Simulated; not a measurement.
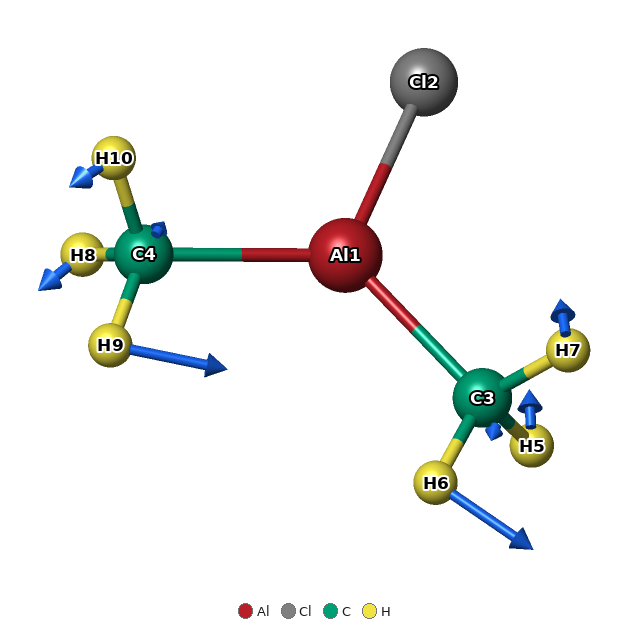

The arrows show one normal mode. Harmonic vibrations computed with RKS PBE0-D4/def2-TZVP at a stationary point of the same level.

Q: What kind of motion is it?

A: Mostly Al–C–H bending.

Q: At what wavenumber does it lie?

A: 642 cm⁻¹; it is mode 9 of 24 counted from the lowest.

Cost: the PBE0-D4/def2-TZVP vibrational analysis behind this (10 atoms in its input) took 50 s (wall time) on 8 threads of AMD EPYC 7B13. The host was shared, so the time is rough. The program was a development build.
